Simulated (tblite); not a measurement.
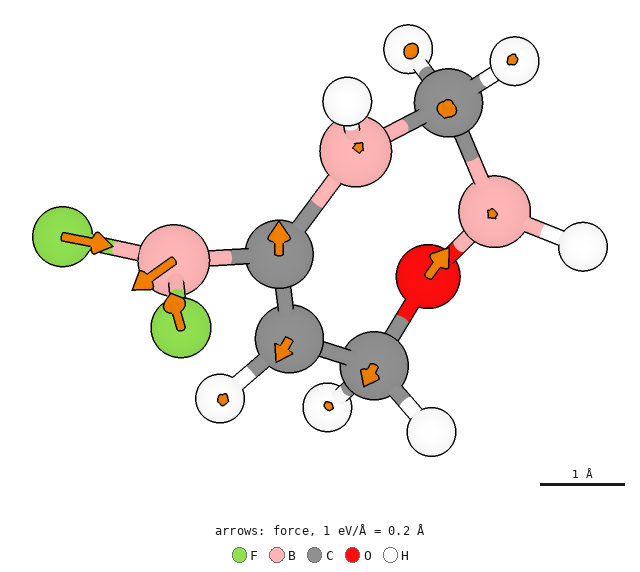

Starting geometry of C4H7B3F2O with the computed forces as orange arrows. The picture is a ball-and-stick view, seen at a tilt.

Theory: GFN2-xTB geometry optimisation, gas phase in tblite. 

**Is this structure relaxed? If not, where do the atoms go?**

It isn't relaxed: the largest force vector, on B atoms, is 3.46 eV/Å. The final displacements follow the starting forces only in part (cosine between the two patterns 0.30). The largest move after the best rigid fit is that of an F atom, 1.62 Å. By element the largest moves are F 1.62 Å, H 1.24 Å, O 1.17 Å, B 0.45 Å, C 0.33 Å. Near-neighbour distances that change, for instance: B–F 1.461 → 1.320 Å, B–O 1.445 → 1.325 Å, B–F 1.435 → 1.326 Å, C–O 1.366 → 1.409 Å. Among the angles between lasting bonds that change: C–O–B 115.4° → 127.1°, C–B–C 127.0° → 118.3°, C–B–H 114.1° → 121.9°. Among other motions, torsion angles change about C–O by about 115°, B–O by about 100°, B–C by about 85°. The energy falls by 1.967 eV in 286 geometry steps. The run took 3.8 s on 1 thread of Arm Neoverse N1 (shared host).
